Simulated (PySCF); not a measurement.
# C6H9FOSi: what the fields show

Input

```
{"job": {"kind": "nmr", "xc": "PBE0", "basis": "pcSseg-1"}, "charge": 0, "multiplicity": 1}
C      3.209515     0.420730     0.244245
C      2.007758    -0.322472    -0.286933
O      0.877628    -0.003241     0.495061
Si    -0.618839    -0.693497     0.317800
C     -1.917112     0.059240     1.414001
C     -2.886679     0.540287     0.605612
C     -2.716702     0.424076    -0.861524
C     -1.572046    -0.167973    -1.241292
F     -1.232179    -0.369672    -2.512095
H      4.105485     0.187138    -0.350654
H      3.036765     1.506396     0.205462
H      3.401459     0.142583     1.291149
H      1.825690    -0.049813    -1.343721
H      2.192375    -1.414410    -0.265026
H     -0.497172    -2.183032     0.380368
H     -1.981424     0.119976     2.501296
H     -3.795106     1.019059     0.988856
H     -3.471131     0.797272    -1.559680
```

Command:

```sh
OMP_NUM_THREADS=1 python probes_run.py task.json out
```

Geometry: PBE0-D3(BJ)/def2-SVP.

Theory: PBE0/pcSseg-1, SCF density, gas phase, non-relativistic (PySCF).

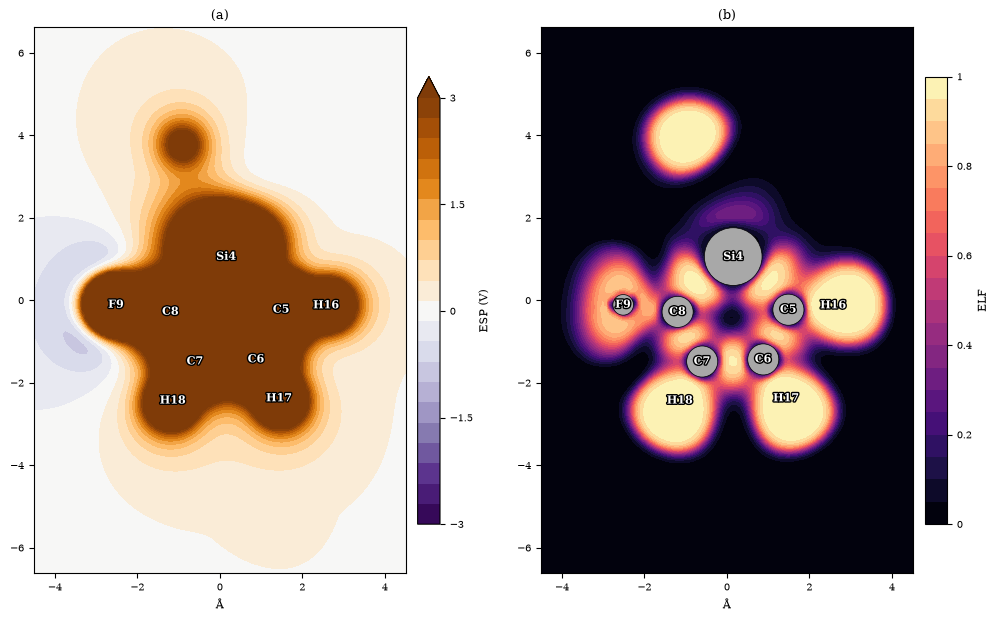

Figure 1. (a) electrostatic potential; (b) ELF on the plane of atoms C7, C6 and H17. Grey discs cover the atomic cores in the ELF map.

Question: What do the fields say about this system?

Answer:
- Atoms in the plane: Si, C, F and H.
- C–F (1.33 Å): the ELF peaks at about 0.85 between the atoms, as expected for a shared but strongly polarised pair.
- C–C (1.34 Å): the ELF peaks at about 0.95 between the atoms (a multiple bond).
- C–Si (1.86 Å): the ELF peaks at about 0.95 between the atoms; a shared electron pair.
- C–H (1.09 Å): the ELF climbs to about 1 towards the hydrogen, as it does in any bond to H: a covalent bond by its length.
- C–C (1.48 Å): the ELF peaks at about 0.95 between the atoms; localised, covalent bonding.
- The ELF also peaks beside F9, away from the bonds: lone-pair regions.
- In this plane, outside the dense part of the molecule, the potential is most negative (−0.8 V) near F9.

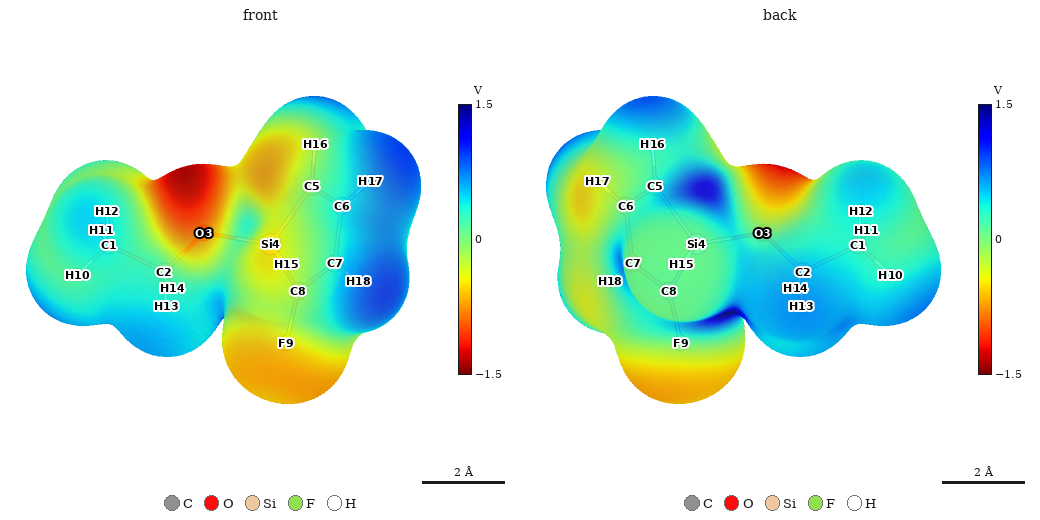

Figure 2. The molecular electrostatic potential painted on the density surface at 0.002 e/bohr³, seen from the front and from behind; red is negative and blue positive.

Question: Which sites attract a positive test charge, and which a negative one?

Answer: A positive charge is drawn to the negative regions and a negative charge to the positive ones. The most negative region (about −1.4 V) lies over O3, the most positive (about +1.3 V) over Si4. O3 is a likely acceptor of a hydrogen bond.

Question: How polar is the molecule by this calculation?

Answer: Its dipole moment is 0.48 D.

The PBE0/pcSseg-1 NMR shielding run behind this (18 atoms in its input) took 58 s of wall time on one thread of Arm Neoverse V2, with a peak memory of 0.95 GiB. The host was shared with other jobs.
